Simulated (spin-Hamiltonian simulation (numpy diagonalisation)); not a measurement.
# A silicon-centred radical: a simulated EPR spectrum

The curve is the simulated first-derivative EPR signal of a silicon-centred radical in a powder at 9.6 GHz. The parameters are chosen ones, not those of a real sample.

| parameter | value |
| --- | --- |
| electron spin S | 1/2 |
| g along x, y, z | 2.0028, 2.0028, 2.0017 |
| A(²⁹Si) along x, y, z (MHz) | −677, −677, −870 |
| isotopes | natural (4.7 % ²⁹Si) |
| neighbouring atoms | 3 × N, 15.0 MHz (isotropic) and a dipolar part of 1.70 MHz to ¹⁴N |
| microwave frequency (GHz) | 9.6 |
| line width, peak to peak (mT) | 1.5 |

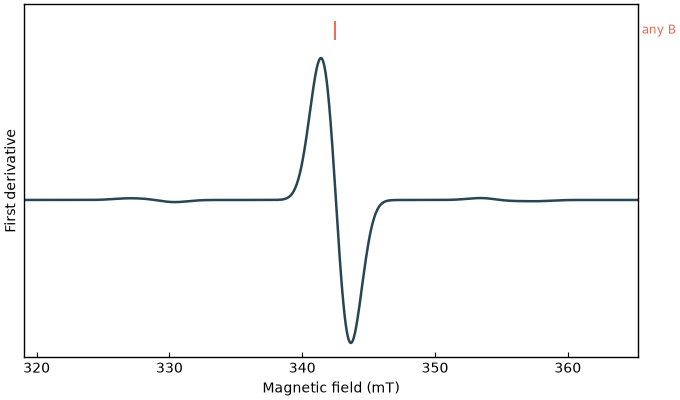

The mark above the curve shows the computed position, which hardly depends on the direction of the field, hyperfine splitting left out. The anisotropy of g shifts the field by 0.19 mT at most, less than the line width of 1.5 mT, so it isn't resolved. Only 4.7 % of Si atoms are ²⁹Si, so its hyperfine splitting of 24 to 31 mT shows in weak satellites beside a strong signal from atoms without a nuclear spin. The ¹⁴N neighbours couple by only 0.54 mT a step, under the line width of 1.5 mT, so they broaden the lines without splitting them.
